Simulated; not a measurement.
# ZnBr2 (model cell, started as rutile): a soft mode frozen in

Which phase does ZnBr2 (model cell, started as rutile) fall into along its unstable mode, and how much energy does it gain?

Main program and level: unnamed code; DFT PBEsol, scalar-relativistic, plane waves, PAW.

The structure was built from a prototype and need not be the compound's stable phase.

### 1. Set-up

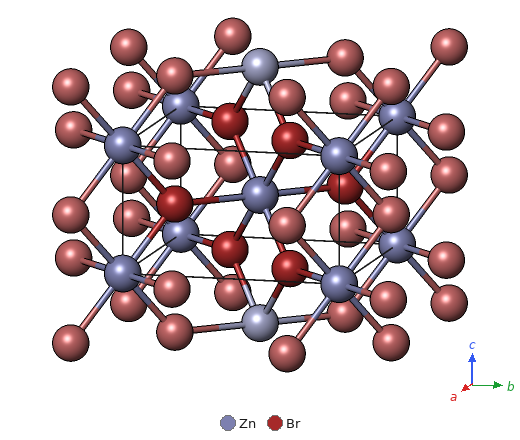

Start, viewed slightly off an axis; zinc blue, bromine red. Some periodic images of atoms are drawn too.

### 2. Response at finite wavevector

The cell comes from relaxations at this level that are not shown. The mesh has a single point along some directions, so zone-edge points there are not solved. Linear response on a 1×1×2 q mesh gives force constants as far as a supercell of that size would.

File input.yaml:

```yaml
crystal:
  lattice:
    - [6.3778174714, 0.0, 0.0]
    - [0.0, 6.3778174714, 0.0]
    - [0.0, 0.0, 3.7095408363]
  atoms:
    - { symbol: Zn, position: [0.0, 0.0, 0.0] }
    - { symbol: Zn, position: [0.5, 0.5, 0.5] }
    - { symbol: Br, position: [0.3103537835, 0.3103537835, 0.0] }
    - { symbol: Br, position: [0.6896462165, 0.6896462165, 0.0] }
    - { symbol: Br, position: [0.8103537835, 0.1896462165, 0.5] }
    - { symbol: Br, position: [0.1896462165, 0.8103537835, 0.5] }
kpoints:
  mp_grid: { grid: [4, 4, 6] }
hamiltonian:
  xc: pbesol
scf:
  occupations: { method: fixed }
output:
  eigenvalues: true
phonons:
  method: dfpt
  dielectric: true
  rigid_motions: translations
  raman: true
  qmesh: [1, 1, 2]
  temperatures: { t_max: 1000, t_step: 50 }
  qpath:
    path:
      - [[0.0, 0.0, 0.0], [0.0, 0.5, 0.0], [0.5, 0.5, 0.0], [0.0, 0.0, 0.0], [0.0, 0.0, 0.5], [0.0, 0.5, 0.5], [0.5, 0.5, 0.5], [0.0, 0.0, 0.5]]
      - [[0.0, 0.5, 0.0], [0.0, 0.5, 0.5]]
      - [[0.5, 0.5, 0.0], [0.5, 0.5, 0.5]]
    npoints: 10
```

Started as:

```bash
$ dft run input.yaml --threads 8 --pin off --max-ram 14336MiB --backend cpu --events-out ev --progress --plain --runs-dir out
```

Numbers of over 12 decimals in the logs are rounded to 6 here.

The log of the run:

```text
Warning: phonons: the dynamical matrix that this run interpolates holds no multipole term above the dipole-dipole one, and a site of this crystal is no centre of inversion, so its interpolated transverse optical and acoustic branches and sound speeds can stay off near Gamma, and the density of states and the thermodynamics with them. What a run solves at a wave vector of phonons.qpoints, Gamma apart, where the deck admits one, is free of this, and under fd what a larger phonons.supercell samples
Engine: dft, x86_64-unknown-linux-gnu
Pseudopotentials: kind: paw
Pseudopotential: Zn, paw, valence charge 12, recommended cutoff 420 eV (normal), Zn.paw
Pseudopotential: Br, paw, valence charge 7, recommended cutoff 420 eV (normal), Br.paw
Functional definition: PBEsol
  exchange = pbesol_x
  correlation = pbesol_c
Crystal: 6 atoms, lattice volume = 150.891 Å³
Basis set: ecut = 420 eV, 2969 PW (Γ), exchange–correlation on 96×96×60 points (8 copies of the dense FFT grid, shifted against one another)
Bands: 32, of which v1, the nominal top of the filled ones, is band 26 counted from 1 (25 counted from 0)
Symmetry: 16 space group operations
k-points: 52 of 96 (irreducible under 1 space group operation, time reversal used)
Non-local potential: Zn, projectors of the file, l = 0: 2, l = 1: 2, l = 2: 3, l = 3: 1
Non-local potential: Br, projectors of the file, l = 0: 2, l = 1: 2, l = 2: 2
PAW form: soft (Blöchl's): semilocal exchange-correlation on the pseudo side does not see the compensation charge
PAW frozen core: Zn, regenerated for the run's functional, and the local potential with it (the file was generated under x = pbe(κ = 0.804, μ = 0.219515), c = pbe(β = 0.066725))
PAW frozen core: Br, regenerated for the run's functional, and the local potential with it (the file was generated under x = pbe(κ = 0.804, μ = 0.219515), c = pbe(β = 0.066725))
PAW one-centre angular grid: Zn, 590 points (default); XC on 64 Gauss nodes
PAW one-centre angular grid: Br, 110 points (default); XC on 64 Gauss nodes
Initial density: superposition of atomic densities (neutral atoms: chi_scale 0, normalization atom), corrected by the library's trained network
Initial wavefunctions: pseudopotential atomic-orbital guess
Functional: x = pbesol(κ = 0.804, μ = 0.123457), c = pbesol(β = 0.046)
SCF iter   1: F=—  HF=-17512.164432 eV  |F-HF|=—  |Δ(HF+E_count)|=         —  Δρ=3.34e-3  dr2=1.58e-2  ethr=1.77e-3  ⟨swp⟩=5.9  Hψ=7235  notcnv=0  defer=210
preconditioner: auto → Resta (q_TF=auto, 2.284 Å⁻¹)  ε∞=4.8  [insulator: Δε(μ)=1.734 eV  Ē_g=11.163 eV  n_scr=38 (ndim 8)  ℏωp=21.8 eV  f_vac=0.049  ε∞_Penn≈4.8]
SCF iter   2: F=—  HF=-17512.161998 eV  |F-HF|=—  |Δ(HF+E_count)|=   2.43e-3  Δρ=1.41e-3  dr2=4.83e-3  ethr=3.03e-5  ⟨swp⟩=2.2  Hψ=3429  notcnv=0  defer=208
SCF iter   3: F=—  HF=-17512.161338 eV  |F-HF|=—  |Δ(HF+E_count)|=   6.59e-4  Δρ=1.15e-3  dr2=1.04e-3  ethr=9.29e-6  ⟨swp⟩=2.4  Hψ=2861  notcnv=0  defer=208
SCF iter   4: F=—  HF=-17512.160890 eV  |F-HF|=—  |Δ(HF+E_count)|=   4.48e-4  Δρ=2.16e-4  dr2=4.96e-5  ethr=2.00e-6  ⟨swp⟩=2.0  Hψ=2813  notcnv=0  defer=208
SCF iter   5: F=—  HF=-17512.160902 eV  |F-HF|=—  |Δ(HF+E_count)|=   1.23e-5  Δρ=7.42e-5  dr2=1.34e-5  ethr=9.54e-8  ⟨swp⟩=2.0  Hψ=2913  notcnv=0  defer=193
SCF iter   6: F=—  HF=-17512.160900 eV  |F-HF|=—  |Δ(HF+E_count)|=   2.69e-6  Δρ=1.69e-5  dr2=5.91e-7  ethr=2.58e-8  ⟨swp⟩=2.5  Hψ=3084  notcnv=0  defer=129
SCF iter   7: F=—  HF=-17512.160901 eV  |F-HF|=—  |Δ(HF+E_count)|=   1.34e-6  Δρ=3.34e-6  dr2=2.22e-8  ethr=1.14e-9  ⟨swp⟩=2.4  Hψ=2850  notcnv=0  defer=109
SCF iter   8: F=—  HF=-17512.160901 eV  |F-HF|=—  |Δ(HF+E_count)|=   1.29e-8  Δρ=7.90e-7  dr2=1.92e-9  ethr=4.27e-11  ⟨swp⟩=2.0  Hψ=2744  notcnv=0  defer=109
SCF iter   9: F=-17512.160901 eV  HF=-17512.160901 eV  |F-HF|=1.56e-10  |Δ(HF+E_count)|=   2.22e-9  Δρ=2.01e-7  dr2=9.11e-11  ethr=1.00e-12  ⟨swp⟩=14.3  Hψ=13952  notcnv=0
SCF 1 converged in 9 iterations: F = -17512.160901 eV  dr2 = 9.11e-11
  greatest PAW one-centre occupation: 0.989 electrons in one spin orbital (limit 2), on the Zn atom at site 0 (counted from 0), in its partial waves of l = 2
DFPT response loops at Γ: preconditioner auto → Resta (q_TF=auto, 2.284 Å⁻¹)  ε∞=5.8 (no band partly filled); β = 1.00, the filter's whole step (`scf.mixing.beta` (0.50) is not read by the response loops at its default; to damp them type it under 1.00, their step now; it binds the ground state too); Broyden in place of MSR1
── the response to a field inside a basis, on 8×8×12 k-points: an SCF that follows is theirs, and a resumed run solves both again ──
Bands: 27, of which v1, the nominal top of the filled ones, is band 26 counted from 1 (25 counted from 0)
k-points: 60
Initial density: handed on by an earlier stage of this run
Initial wavefunctions: pseudopotential atomic-orbital guess (no wavefunctions were taken with the density)
Eigensolver: Dense (60 Hₖ)
SCF iter   1: F=—  HF=-17512.130995 eV  |F-HF|=—  |Δ(HF+E_count)|=         —  Δρ=2.05e-4  dr2=2.33e-5  ethr=1.00e-1
preconditioner: auto → Resta (q_TF=auto, 2.284 Å⁻¹)  ε∞=7.4  [insulator: Δε(μ)=1.873 eV  Ē_g=8.647 eV  n_scr=38 (ndim 8)  ℏωp=21.8 eV  f_vac=0.048  ε∞_Penn≈7.4]
SCF iter   2: F=—  HF=-17512.131009 eV  |F-HF|=—  |Δ(HF+E_count)|=   1.41e-5  Δρ=1.37e-4  dr2=1.22e-5  ethr=4.49e-8
SCF iter   3: F=—  HF=-17512.131015 eV  |F-HF|=—  |Δ(HF+E_count)|=   6.24e-6  Δρ=5.72e-5  dr2=2.45e-6  ethr=2.34e-8
SCF iter   4: F=—  HF=-17512.131013 eV  |F-HF|=—  |Δ(HF+E_count)|=   2.25e-6  Δρ=6.77e-6  dr2=4.41e-8  ethr=4.71e-9
SCF iter   5: F=—  HF=-17512.131013 eV  |F-HF|=—  |Δ(HF+E_count)|=   1.09e-7  Δρ=1.96e-6  dr2=6.24e-9  ethr=8.48e-11
SCF iter   6: F=—  HF=-17512.131013 eV  |F-HF|=—  |Δ(HF+E_count)|=   4.58e-9  Δρ=5.09e-7  dr2=7.70e-10  ethr=1.20e-11
SCF iter   7: F=-17512.131013 eV  HF=-17512.131013 eV  |F-HF|=6.18e-11  |Δ(HF+E_count)|=  7.60e-10  Δρ=1.49e-7  dr2=7.77e-11  ethr=1.48e-12
SCF 1 converged in 7 iterations: F = -17512.131013 eV  dr2 = 7.77e-11
  greatest PAW one-centre occupation: 0.989 electrons in one spin orbital (limit 2), on the Zn atom at site 1 (counted from 0), in its partial waves of l = 2
DFPT response loops at Γ: preconditioner auto → Resta (q_TF=auto, 2.284 Å⁻¹)  ε∞=5.7 (no band partly filled); β = 1.00, the filter's whole step (`scf.mixing.beta` (0.50) is not read by the response loops at its default; to damp them type it under 1.00, their step now; it binds the ground state too); Broyden in place of MSR1
DFPT response loops at Γ: mixed as the last ones told, above
[...]
Γ frequencies (cm⁻¹): -46.08 -46.08 -3.44 0.00 0.00 0.00 59.96 76.82 85.60 85.60 87.97 87.97 150.18 164.04 170.11 187.30 194.95 194.95
  ε∞ (high-frequency dielectric tensor):
        4.936162     0.000000     0.000000
        0.000000     4.936162     0.000000
        0.000000     0.000000     5.176417
  softest optical mode at Γ: -46.08 cm⁻¹; the repairs (sum rule, projections) moved no ω² at Γ by more than (1.32 cm⁻¹)²
  Born effective charges Z* (e; rows j = field, columns β = displacement):
    site 0:
         2.60552    0.42114    0.00000
         0.42114    2.60552    0.00000
         0.00000    0.00000    2.89768
    site 1:
         2.60552   -0.42114    0.00000
        -0.42114    2.60552    0.00000
         0.00000    0.00000    2.89768
    site 2:
        -1.30276   -0.69790    0.00000
        -0.69790   -1.30276    0.00000
         0.00000    0.00000   -1.44884
    site 3:
        -1.30276   -0.69790    0.00000
        -0.69790   -1.30276    0.00000
         0.00000    0.00000   -1.44884
    site 4:
        -1.30276    0.69790    0.00000
         0.69790   -1.30276    0.00000
         0.00000    0.00000   -1.44884
    site 5:
        -1.30276    0.69790    0.00000
         0.69790   -1.30276    0.00000
         0.00000    0.00000   -1.44884
  Z* charge neutrality: 6.474e-3 e pre-enforcement
  solved inside a basis spanned on kpoints, on 8×8×12 k-points transformed towards the longest dipole: ε∞ is read to err by 2.6e-2, Z* by 3.3e-2 e (field_mesh: kpoints solves on kpoints); Z* is corrected for what the basis lacks
  Raman tensors (in the event stream and the table raman_tensors.tsv): an entry may err by 8.8e-3 Å², one of the second-order susceptibility by 1.0e-18 pm/V (basis, points and sum rule); their sum over the sites missed zero by 1.776e-15 Å² ahead of its enforcement
  optical modes at Γ without the LO–TO term, one row a degenerate level:
      ω (cm⁻¹)  modes    IR ((D/Å)²/amu)  static Raman (Å⁴/amu)  depolarisation
        -46.08      2            10.7218                 0.0000               —
         -3.44      1             0.0000                 0.2803           0.750
         59.96      1             0.0000                 0.0000               —
         76.82      1             0.0000                 0.0000               —
         85.60      2             0.2517                 0.0000               —
         87.97      2             0.0000                 4.3397           0.750
        150.18      1             0.0000               238.2765           0.012
        164.04      1             8.3502                 0.0000               —
        170.11      1             0.0000                 0.0000               —
        187.30      1             0.0000                 8.5310           0.750
        194.95      2             3.9044                 0.0000               —
  optical modes at Γ + LO–TO along q̂ = [1.0000, 0.0000, 0.0000]:
      ω (cm⁻¹)  modes    IR ((D/Å)²/amu)  static Raman (Å⁴/amu)  depolarisation
        -46.08      1             5.3609                 0.0000               —
         -3.44      1             0.0000                 0.2803           0.750
         59.96      1             0.0000                 0.0000               —
         76.82      1             0.0000                 0.0000               —
         81.78      1             0.3218                 0.0000               —
         85.60      1             0.1259                 0.0000               —
         87.97      2             0.0000                 4.3397           0.750
        107.34      1             3.1481                 0.0000               —
        150.18      1             0.0000               238.2765           0.012
        164.04      1             8.3502                 0.0000               —
        170.11      1             0.0000                 0.0000               —
        187.30      1             0.0000                 8.5310           0.750
        194.95      1             1.9522                 0.0000               —
        215.18      1             3.9690                 0.0000               —
  optical modes at Γ + LO–TO along q̂ = [0.0000, 1.0000, 0.0000]:
      ω (cm⁻¹)  modes    IR ((D/Å)²/amu)  static Raman (Å⁴/amu)  depolarisation
        -46.08      1             5.3609                 0.0000               —
         -3.44      1             0.0000                 0.2803           0.750
         59.96      1             0.0000                 0.0000               —
         76.82      1             0.0000                 0.0000               —
         81.78      1             0.3218                 0.0000               —
         85.60      1             0.1259                 0.0000               —
         87.97      2             0.0000                 4.3397           0.750
        107.34      1             3.1481                 0.0000               —
        150.18      1             0.0000               238.2765           0.012
        164.04      1             8.3502                 0.0000               —
        170.11      1             0.0000                 0.0000               —
        187.30      1             0.0000                 8.5310           0.750
        194.95      1             1.9522                 0.0000               —
        215.18      1             3.9690                 0.0000               —
  optical modes at Γ + LO–TO along q̂ = [0.0000, 0.0000, 1.0000]:
      ω (cm⁻¹)  modes    IR ((D/Å)²/amu)  static Raman (Å⁴/amu)  depolarisation
        -46.08      2            10.7218                 0.0000               —
         -3.44      1             0.0000                 0.2803           0.750
         59.96      1             0.0000                 0.0000               —
         76.82      1             0.0000                 0.0000               —
         85.60      2             0.2517                 0.0000               —
         87.97      2             0.0000                 4.3397           0.750
        150.18      1             0.0000               238.2765           0.012
        170.11      1             0.0000                 0.0000               —
        187.30      1             0.0000                 8.5310           0.750
        194.95      2             3.9044                 0.0000               —
        222.96      1             8.3502                 0.0000               —
--- Phonons (arbitrary-q DFPT): 2 irreducible q on the 1×1×2 mesh ---
  q = [0.0000, 0.0000, 0.0000] (star 1, of the zone-centre solve; hermiticity 8.77e-6, symmetrization 4.14e-6): -46.08 -46.08 -3.44 -0.00 -0.00 -0.00 59.96 76.82 85.60 85.60 87.97 87.97 150.18 164.04 170.11 187.30 194.95 194.95
  q = [0.0000, 0.0000, -0.5000] (star 1, 4 solved perturbations in 136 linear systems a pass and spin channel, the states on 40 of 96 k-point pairs; hermiticity 2.93e-7, symmetrization 1.08e-12): -51.01 -51.01 49.98 49.98 51.78 51.78 67.32 67.32 106.37 106.37 137.38 137.38 154.98 154.98 173.51 173.51 205.29 205.29
  sum rule: each row above includes the acoustic sum rule's correction from the zone centre's row sums; it moved no ω² by more than (0.39 cm⁻¹)²
  mesh force constants: q→R imaginary residual 0.00e0; ASR residual 3.614e-5 → 0.000e0 eV/Å²; symmetrization residual 4.441e-15 eV/Å²
  interpolated dispersion: 94 rows × 18 modes
  density of states and harmonic sums: on the 10×10×18 q-mesh, interpolated from the force constants of a 1×1×2 supercell (with the dipole–dipole term)
  largest difference from the sums on the solved wave vectors: F 6.83e-1 eV, S 9.12e-4 and C_V 2.29e-4 eV/K
  zero-point energy: 0.113567 eV/cell   skipped modes (ω ≤ 0): 285, of them read as no rigid motion or as one in doubt: 282 (1.337e0 modes/cell left out, lowest -52.48 cm⁻¹)   left out of the sums: 7.44e-2 of the cell's modes: C_V's classical limit lies that fraction below 3 k_B per atom; for a crystal, a wire or a layer, F and S can be off by more, and a phonons.interpolated_qmesh denser along its periods is the remedy for the sampling
[key lines of the parts left out:]
SCF converged after 9 iterations
Free energy (F): -17512.160901 eV
Fermi energy:    3.815383 eV
```

Run time: 3.2 min. Hardware: 8 threads of Intel Xeon 6975P-C (Granite Rapids), shared host; peak memory 3.6 GiB.

The column dr2 measures how far the density is from self-consistency, as an energy; F and HF (Harris–Foulkes) agree once it is small.

Numbers from this step:

| Quantity | Value |
| --- | --- |
| gap on the k-mesh | 1.788 eV |
| volume per atom | 25.15 Å³ |
| sum-rule residual before enforcement | 3.61e-5 eV/Å² |
| miss of the charge sum rule | 0.006474 e |
| estimated error of the dielectric tensor | 0.02650 |
| estimated error of the Born charges | 0.03295 e |
| point group | 4/mmm |
| highest optical mode at the zone centre (no LO-TO term) | 194.9 cm⁻¹ |
| lowest optical zone-centre mode | -46.08 cm⁻¹ |
| mean high-frequency dielectric constant | 5.016 |
| largest Born charge (third of the trace) | 2.703 e |
| top of the zone-centre spectrum with the field | 223.0 cm⁻¹ |
| lowest mode on the q mesh (acoustic modes at Γ apart) | -51.01 cm⁻¹ |
| highest frequency at a solved wavevector (no LO-TO term at Γ) | 205.3 cm⁻¹ |

Frequencies (cm⁻¹) solved at each irreducible wavevector; negative means imaginary. Frequencies by wavevector, by row:

| q in reciprocal lattice units | star | mode 1 | mode 2 | mode 3 | mode 4 | mode 16 | mode 17 | mode 18 |
| --- | --- | --- | --- | --- | --- | --- | --- | --- |
| 0 0 0 | 1 | -46.1 | -46.1 | -3.4 | 0 | 187.3 | 194.9 | 194.9 |
| 0 0 -0.5 | 1 | -51 | -51 | 50 | 50 | 173.5 | 205.3 | 205.3 |

Symmetry leaves 2 wavevectors to solve. The lowest mode among them, the acoustic zeros apart, lies at q = (0, 0, -0.5) and is imaginary, 51.0i cm⁻¹, so the energy falls along it.

The log warns of the k mesh: “the force constants stand on the 4×4×6 k-mesh, whose period is 9.90 times the interband length at k = (0.0000, 0.0000, 0.0000), direct gap 1.788 eV, under 14: take them and everything formed from them as unconverged”.

### 3. The mode frozen in, largest atomic shift 0 Å

The mode followed lies at q = (0, 0, -0.5) with frequency 51.0i cm⁻¹ and is 2-fold degenerate, the softest among the wavevectors solved. At small amplitude the distorted cell has space group no. 63 by a symmetry search on the positions. The undistorted cell that holds it gives the zero of energy on the same k mesh.

System of this step: ZnBr2 (model cell, started as rutile). It takes space group P4_2/mnm (No. 136, tetragonal). Conventional cell: a = 6.378 Å, b = 6.378 Å, c = 3.710 Å, α = 90.00°, β = 90.00°, γ = 90.00°. Nearest to Zn lie 6 Br at 2.52 to 2.80 Å. Nearest to Br lie 3 Zn at 2.52 to 2.80 Å. Farther neighbours and most contacts between anions are not listed.

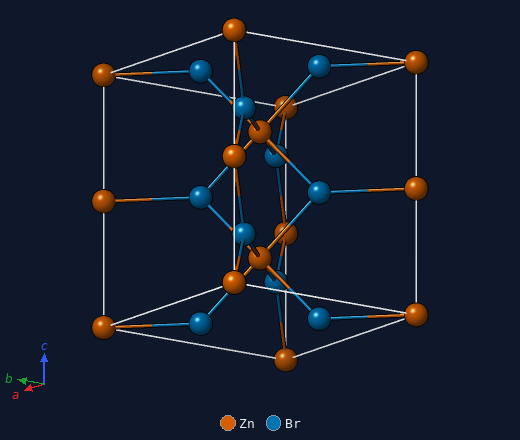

The cell of this step (zinc orange, bromine blue). Some periodic images of atoms are drawn too.

File input.yaml:

```yaml
crystal:
  lattice:
    - [6.3778174714, 0.0, 0.0]
    - [0.0, 6.3778174714, 0.0]
    - [0.0, 0.0, 7.4190816726]
  atoms:
    - { symbol: Zn, position: [0.0, 0.0, 0.0] }
    - { symbol: Zn, position: [0.0, 0.0, 0.5] }
    - { symbol: Zn, position: [0.5, 0.5, 0.25] }
    - { symbol: Zn, position: [0.5, 0.5, 0.75] }
    - { symbol: Br, position: [0.3103537835, 0.3103537835, 0.0] }
    - { symbol: Br, position: [0.3103537835, 0.3103537835, 0.5] }
    - { symbol: Br, position: [0.6896462165, 0.6896462165, 0.0] }
    - { symbol: Br, position: [0.6896462165, 0.6896462165, 0.5] }
    - { symbol: Br, position: [0.8103537835, 0.1896462165, 0.25] }
    - { symbol: Br, position: [0.8103537835, 0.1896462165, 0.75] }
    - { symbol: Br, position: [0.1896462165, 0.8103537835, 0.25] }
    - { symbol: Br, position: [0.1896462165, 0.8103537835, 0.75] }
kpoints:
  mp_grid: { grid: [4, 4, 4] }
hamiltonian:
  xc: pbesol
scf:
  occupations: { method: gaussian, width: 0.02 }
output:
  forces: true
  stress: true
  eigenvalues: true
```

The log of the run:

```text
[...]
Crystal: 12 atoms, lattice volume = 301.783 Å³
Basis set: ecut = 420 eV, 5909 PW (Γ), exchange–correlation on 90×90×100 points (8 copies of the dense FFT grid, shifted against one another)
Bands: 64, of which v1, the nominal top of the filled ones, is band 52 counted from 1 (51 counted from 0)
Symmetry: 32 space group operations
[...]
k-points: 18 of 64
[...]
k-point 0: bands = [... 48 lower, 3.4184, 3.4923, 3.4923, 3.8151, 5.6035, 7.3239, 7.3239, 8.3715, ... 4 higher]
  k-point 1: bands = [... 48 lower, 3.1244, 3.5285, 3.5285, 3.7336, 6.2225, 6.8790, 8.1804, 8.8756, ... 4 higher]
  k-point 2: bands = [... 48 lower, 3.4210, 3.4210, 3.4812, 3.4812, 6.7399, 6.7399, 9.0808, 9.0808, ... 4 higher]
  k-point 17: bands = [... 48 lower, 3.3703, 3.3703, 3.3703, 3.3703, 7.5982, 7.5982, 7.5982, 7.5982, ... 4 higher]
[key lines of the parts left out:]
SCF converged after 8 iterations
Free energy (F): -35024.324666 eV
Fermi energy:    4.709339 eV
P = ⅓ Tr σ = -0.0037 GPa (-0.037 kbar)
```

It took 4 s on 8 threads; peak memory 1.3 GiB.

This step gave:

```
pressure                         : -0.003726 GPa
energy from the undistorted cell : 0 meV/atom
```

At this level the gap is 1.79 eV on the k-mesh of the self-consistent run, which can miss the band edges.

[end of part 1 of 2]

[Logs are printed without paths, hosts, clocks, repeated set-up lines and the standing remarks that a program may print on its own settings, such as how far it seeks lower states.]

[Hosts, paths, dates, database ids (printed as entryN), source tags and the programs' standing remarks are cut or masked in the printed files.]
